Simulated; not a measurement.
# States layer by layer in Ca/Cu(100)

The density of states of Ca/Cu(100), projected onto the atoms of each layer (PBE, 6 × 6 k-points in the plane). Symbols along the top name the layers, the dashed line is the Fermi level. The brightest or darkest 1 % of values share one colour.

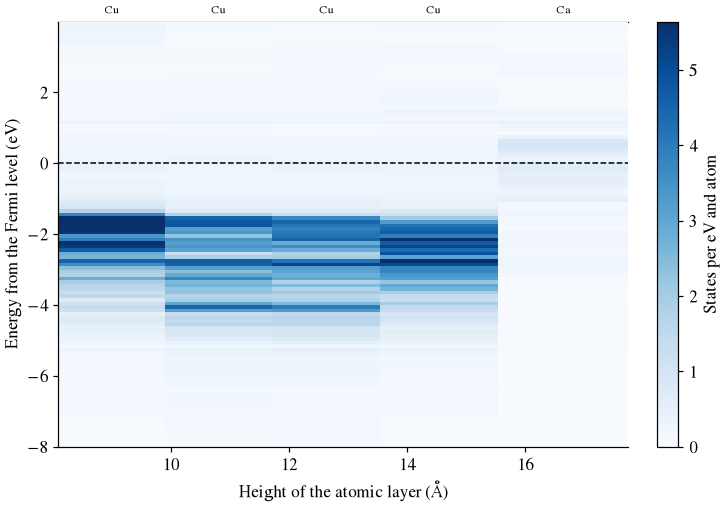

Within 1 eV of the Fermi level the Ca layer at 16.6 Å (one atom a cell, where full layers have four) has the most states, 0.52 per eV and atom, and the Cu layers at 10.8, 12.6 and 14.4 Å the fewest, 0.24. There is one Ca atom to 26.1 Å² of surface. Ca sits on the upper face alone, in hollows; whether it would rather sit elsewhere isn't told here. The lower face is bare.

Values given without a source come from calculations.

Cost of the run (relaxation of atoms and DOS, PBE, CaCu16, 17 atoms, k-mesh 6×6×1, cutoff 420 eV): 65 s of wall time on 4 threads of AMD EPYC 9R45 (Zen 5), shared host.
